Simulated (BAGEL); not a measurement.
**HF/STO-3G (density fitting with qzvpp-jkfit) run of MgSiH4SO (SMILES [SiH3][O][Mg][SH])**

What is the vertical singlet–triplet gap of MgSiH4SO at HF/STO-3G (density fitting with qzvpp-jkfit)? 

The calculation is run with BAGEL 1.2.2.

1 further run of the same task is left out (set aside as unsound or not needed).

### Step 1. The molecule

The species is MgSiH4SO (8 atoms), meant as a singlet with charge 0. As SMILES, `[SiH3][O][Mg][SH]`. Geometry: relaxed at PBE0-D4/def2-TZVP.

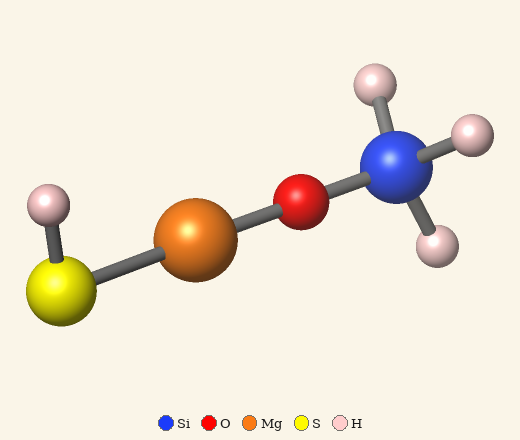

The structure, seen from a chosen angle (silicon blue, oxygen red, magnesium orange, sulfur yellow, hydrogen pink).

### Step 2. A single-point energy at HF/STO-3G (density fitting with qzvpp-jkfit)

File calc.json:

```json
{ "bagel": [

{
  "title": "molecule",
  "basis": "sto-3g",
  "df_basis": "qzvpp-jkfit",
  "angstrom": "true",
  "geometry": [
    { "atom": "Si", "xyz": [       0.259100,       1.761000,      -0.527300 ] },
    { "atom": "O", "xyz": [       0.177300,       0.230100,      -0.026300 ] },
    { "atom": "Mg", "xyz": [       0.081500,      -1.466100,       0.525900 ] },
    { "atom": "S", "xyz": [      -0.009100,      -3.627500,       1.242200 ] },
    { "atom": "H", "xyz": [       0.050200,       1.860600,      -2.001600 ] },
    { "atom": "H", "xyz": [      -0.780700,       2.603500,       0.133200 ] },
    { "atom": "H", "xyz": [       1.589800,       2.361500,      -0.218400 ] },
    { "atom": "H", "xyz": [      -1.275900,      -3.780300,       0.816500 ] }
  ]
},

{
  "title": "hf"
},

{
  "title": "print",
  "file": "orbitals.molden",
  "orbitals": "true"
}

]}
```

Launch:

```bash
$ BAGEL_NUM_THREADS=1 BAGEL calc.json > calc.out
```

Log:

```text
* using 1 threads per process

  ===============================================================
  ===============================================================

  *** Geometry ***

  { "atom" : "Si", "xyz" : [      0.489628,      3.327808,     -0.996453 ] },
  { "atom" : "O", "xyz" : [      0.335048,      0.434826,     -0.049700 ] },
  { "atom" : "Mg", "xyz" : [      0.154013,     -2.770527,      0.993807 ] },
  { "atom" : "S", "xyz" : [     -0.017197,     -6.854982,      2.347418 ] },
  { "atom" : "H", "xyz" : [      0.094864,      3.516024,     -3.782476 ] },
  { "atom" : "H", "xyz" : [     -1.475309,      4.919902,      0.251712 ] },
  { "atom" : "H", "xyz" : [      3.004287,      4.462588,     -0.412716 ] },
  { "atom" : "H", "xyz" : [     -2.411102,     -7.143732,      1.542961 ] },

  Number of auxiliary basis functions:      517

  Since a DF basis is specified, we compute 2- and 3-index integrals:
    o Being stored without compression. Storage requirement is 0.005 GB

  Number of basis functions:       36
  Number of electrons      :       54

    * METHOD: MOLECULE                             0.20

  *** RHF ***

  === Nuclear Repulsion ===
   213.6289005379

      * DIIS with orbital gradients will be used.

  === RHF iteration (sto-3g) ===
      0       -952.02114770          0.01547115           0.04
      1       -952.12371536          0.00522014           0.04
      2       -952.13524079          0.00089372           0.03
      3       -952.13577307          0.00017187           0.03
      4       -952.13579926          0.00003756           0.03
      5       -952.13580061          0.00000748           0.03
      6       -952.13580066          0.00000094           0.03
      7       -952.13580066          0.00000026           0.04
      8       -952.13580066          0.00000005           0.03
      9       -952.13580066          0.00000002           0.04
     10       -952.13580066          0.00000000           0.04
    * SCF iteration converged.

    * Permanent dipole moment:
           (    0.167352,    -0.096665,     0.097518) a.u.

    * METHOD: HF                                   0.50

    * METHOD: PRINT                                0.00

  ===============================================================
```

It took 0.83 s on 1 thread of Arm Neoverse V1, shared host; peak memory 0.084 GiB.

### Step 3. The triplet, same level

File hf.json:

```json
{ "bagel" : [

{
  "title" : "molecule",
  "basis" : "sto-3g",
  "df_basis" : "qzvpp-jkfit",
  "angstrom" : "true",
  "geometry" : [
    { "atom" : "Si", "xyz" : [    0.259100,    1.761000,   -0.527300 ] },
    { "atom" : "O", "xyz" : [    0.177300,    0.230100,   -0.026300 ] },
    { "atom" : "Mg", "xyz" : [    0.081500,   -1.466100,    0.525900 ] },
    { "atom" : "S", "xyz" : [   -0.009100,   -3.627500,    1.242200 ] },
    { "atom" : "H", "xyz" : [    0.050200,    1.860600,   -2.001600 ] },
    { "atom" : "H", "xyz" : [   -0.780700,    2.603500,    0.133200 ] },
    { "atom" : "H", "xyz" : [    1.589800,    2.361500,   -0.218400 ] },
    { "atom" : "H", "xyz" : [   -1.275900,   -3.780300,    0.816500 ] }
  ]
},
{
  "title" : "uhf",
  "nopen" : 2
},
{
  "title" : "print",
  "file" : "orbitals.molden",
  "orbitals" : "true"
}

]}
```

Launch:

```bash
$ BAGEL_NUM_THREADS=1 BAGEL hf.json > hf.out
```

Log:

```text
* using 1 threads per process

  ===============================================================
  ===============================================================

  *** Geometry ***

  { "atom" : "Si", "xyz" : [      0.489628,      3.327808,     -0.996453 ] },
  { "atom" : "O", "xyz" : [      0.335048,      0.434826,     -0.049700 ] },
  { "atom" : "Mg", "xyz" : [      0.154013,     -2.770527,      0.993807 ] },
  { "atom" : "S", "xyz" : [     -0.017197,     -6.854982,      2.347418 ] },
  { "atom" : "H", "xyz" : [      0.094864,      3.516024,     -3.782476 ] },
  { "atom" : "H", "xyz" : [     -1.475309,      4.919902,      0.251712 ] },
  { "atom" : "H", "xyz" : [      3.004287,      4.462588,     -0.412716 ] },
  { "atom" : "H", "xyz" : [     -2.411102,     -7.143732,      1.542961 ] },

  Number of auxiliary basis functions:      517

  Since a DF basis is specified, we compute 2- and 3-index integrals:
    o Being stored without compression. Storage requirement is 0.005 GB

  Number of basis functions:       36
  Number of electrons      :       54

    * METHOD: MOLECULE                             0.20

  *** Open-shell HF ***

  === Nuclear Repulsion ===
   213.6289005379

      * DIIS with orbital gradients will be used.

  === UHF iteration (sto-3g) ===
      0       -951.76605936          0.03031577           0.07
      1       -951.88049331          0.01495375           0.07
      2       -951.90536990          0.00635905           0.07
      3       -951.91033013          0.00095402           0.06
      4       -951.91091704          0.00015987           0.07
      5       -951.91094749          0.00004065           0.07
      6       -951.91095529          0.00001542           0.06
      7       -951.91095762          0.00000692           0.06
      8       -951.91095844          0.00000229           0.06
      9       -951.91095854          0.00000072           0.06
     10       -951.91095855          0.00000023           0.06
     11       -951.91095856          0.00000013           0.06
     12       -951.91095856          0.00000007           0.06
     13       -951.91095856          0.00000005           0.06
     14       -951.91095856          0.00000004           0.06
     15       -951.91095856          0.00000003           0.06
     16       -951.91095856          0.00000002           0.06
     17       -951.91095856          0.00000001           0.06
    * SCF iteration converged.

    * S^2 (UHF) is 2.0063

    * Permanent dipole moment:
           (    0.411413,     2.918697,    -0.857751) a.u.

    * METHOD: UHF                                  1.26

    * METHOD: PRINT                                0.00

  ===============================================================
```

Wall time 1.6 s (1 thread of Arm Neoverse V1, shared host); peak memory 0.084 GiB.

### Step 4. What came out

At HF/STO-3G (density fitting with qzvpp-jkfit):

| quantity | value |
| --- | --- |
| singlet: total energy | -952.13580 Eh |
| singlet: dipole moment | 0.55 D |
| singlet: HOMO energy | -5.67 eV |
| singlet: LUMO energy | 9.16 eV |
| singlet: HOMO–LUMO gap | 14.84 eV |
| triplet: total energy | -951.91096 Eh |
| triplet: dipole moment | 7.80 D |
| triplet: ⟨S²⟩ | 2.006 |
| vertical energy of the triplet above the singlet | 6.118 eV |

At this shape the triplet lies 6.12 eV (141 kcal/mol) above the singlet. In a minimal basis such a difference can be off by several eV, whatever the method.
